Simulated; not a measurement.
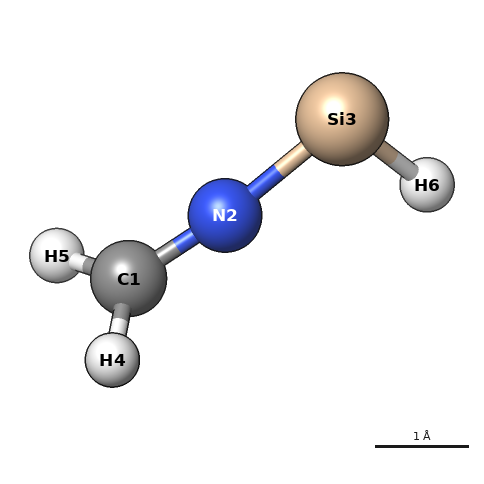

Numbered structure. The computed structure is the end point of a PBE0-D4/def2-TZVP optimisation. No frequency run is at hand to confirm it as a minimum.

Estimate the angles N2–C1–H4, H4–C1–H5, C1–N2–Si3, N2–Si3–H6.

| angle | degrees |
| --- | --- |
| N2–C1–H4 | 121.6 |
| H4–C1–H5 | 116.8 |
| C1–N2–Si3 | 171.7 |
| N2–Si3–H6 | 92.8 |

The PBE0-D4/def2-TZVP run behind this (6 atoms in its input) took 6.5 s (wall time) on 2 threads of Intel Xeon 6975P-C. The host was shared, and the program was a development build.
